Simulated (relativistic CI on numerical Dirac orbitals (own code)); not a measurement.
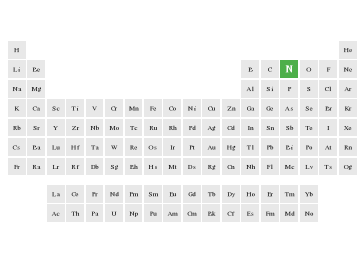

*The place of nitrogen in the periodic table.*

Relativistic CI calculation for N⁺

System: N⁺.
Method: Dirac-Coulomb-Breit CI, KLI orbitals optimised for each configuration, model QED (radiative potential, 1s self-energy scaled to tabulated hydrogen-like ionisation energies), numerical settings as typed (relativistic CI on numerical Dirac orbitals, in-house).

**The input**
```
atom N  Z=7  charge=2  electrons=5
nucleus A=14  rms_radius_fm=2.5582
hamiltonian dirac-coulomb  breit=on  qed=on  c_scale=1
orbitals kli  potential=per-configuration
slater_scale 1
correlation none
mixing on
grid step=0.0125 r_max=34.5
scf mixing=0.4 start=green max_iterations=55 tolerance=2e-08 node_fill=0.05
configurations
  [He] 2s2 2p2
end
```

Hardware: 1 CPU thread, shared host.

The run was one of a batch that the task file lists, launched with:
```bash
python <driver script> task.json out
```

The program writes its results to a structured record and prints no log; tables and figures of this report are taken from that record.

**What the run reported**

- outcome: refused by the program

**Diagnosis**

The input is odd on purpose: charge. The program refused the input; the driver noted: configuration [He] 2s2 2p2 has 6 electrons, the ion has 5.
